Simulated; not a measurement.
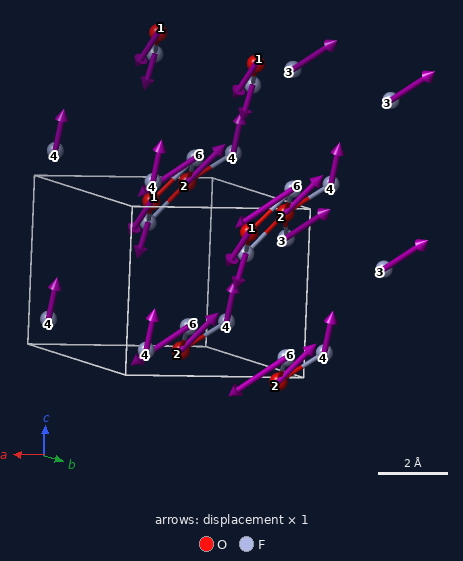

This is a relaxation of crystalline OF2 (built on the SiS2-72 type type). The starting structure is drawn; purple arrows show the displacements (the part carried along by the change of the cell is left out), at their true length.

The picture is a ball-and-stick view of the cell of the calculation, repeated 1 × 2 × 2 with one cell outlined, seen from a free direction.

Case: shaken.

Computed with an electronic-structure code, DFT, PBEsol, plane waves, PAW. (plane-wave cutoff 420 eV; k-point mesh 6 × 6 × 6; occupations fermi dirac; smearing width 0.05 eV; no spin polarisation; cell and atoms relaxed; force threshold 0.01 eV/Å; at most 120 steps)

> What did the optimiser do to the structure, and how much energy did it gain?

An F atom moves most relative to the cell: 2.14 Å along [1 −2 −2]. By element the largest moves are F 2.14 Å, O 1.61 Å. The volume changes by +37.4 %, with a 5.192 → 5.694 Å (+9.7 %), b 5.064 → 5.581 Å (+10.2 %), c 5.227 → 5.714 Å (+9.3 %), α 114.9° → 112.3°, β 92.2° → 96.8°, γ 122.1° → 118.8°. Among the contacts that change: F–O 1.773 → 4.442 Å, F–O 1.739 → 4.390 Å, F–O 1.754 → 3.041 Å, F–O 1.824 → 3.055 Å. The space group stays P1 (No. 1). The energy falls by 3.514 eV per cell of the calculation in 74 accepted moves (89 points after the start). The largest force component goes from 1.5 to 0.0084 eV/Å. Pressure: 2.10 GPa at the start and 0.00 GPa at the end. The line search rejected the trial steps at points 9, 27, 29, 53, 72, 87 of the run. At 9 points the geometry stayed and the basis and grid were re-selected for the new cell (energy shift of 68.5 meV per cell of the calculation at most each time). Cost: 21 min on 2 threads of Arm Neoverse V2, with other jobs on the host, peak memory 0.58 GiB.
